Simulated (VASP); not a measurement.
# Band structures of MoS₂, MoSe₂ and MoTe₂

MoS₂, MoSe₂ and MoTe₂ in single layers of one structure, each computed with PBE and spin–orbit coupling in VASP. They differ in one element alone, S, Se and Te, which stand in one column of the periodic table. Each panel has its zero at its own valence-band top.

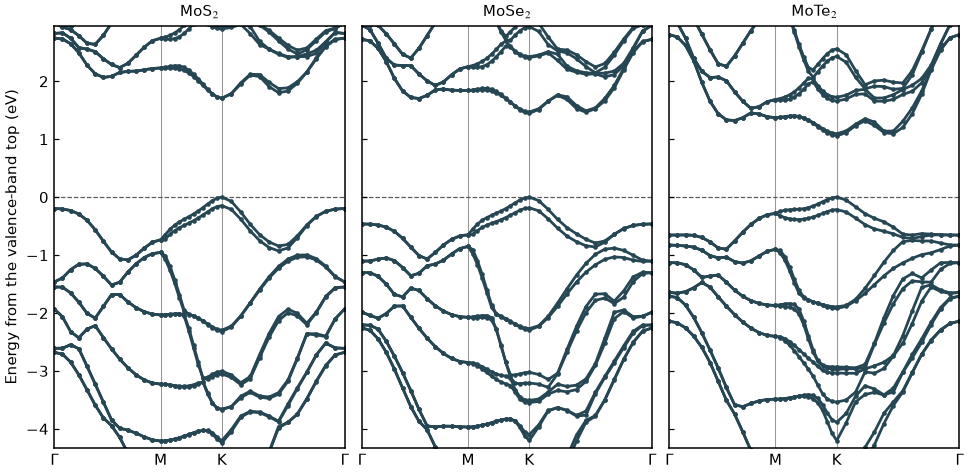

```
compound  a (Å)  gap on the path (eV)    kind  valence top  conduction bottom
    MoS₂   3.15                  1.71  direct            K                  K
   MoSe₂   3.28                  1.45  direct            K                  K
   MoTe₂   3.50                  1.06  direct            K                  K
```

From MoS₂ to MoTe₂ the gap falls at each step, from 1.71 to 1.06 eV. All three gaps are direct on this path. Spin–orbit coupling is included.

Measured cost of the runs behind these results (VASP, SCF and bands, PBE+D3(BJ), spin-orbit, 3 atoms, k-mesh 12×12×1, cutoff 350 eV), on shared hosts:

| formula | hardware | wall time |
| --- | --- | --- |
| MoS2 | 4 MPI ranks of Intel Xeon 6975P-C (Granite Rapids) | 48 s |
| MoSe2 | 4 MPI ranks of Intel Xeon 6975P-C (Granite Rapids) | 48 s |
| Te2Mo | 4 MPI ranks of AMD EPYC 9R45 (Zen 5) | 41 s |
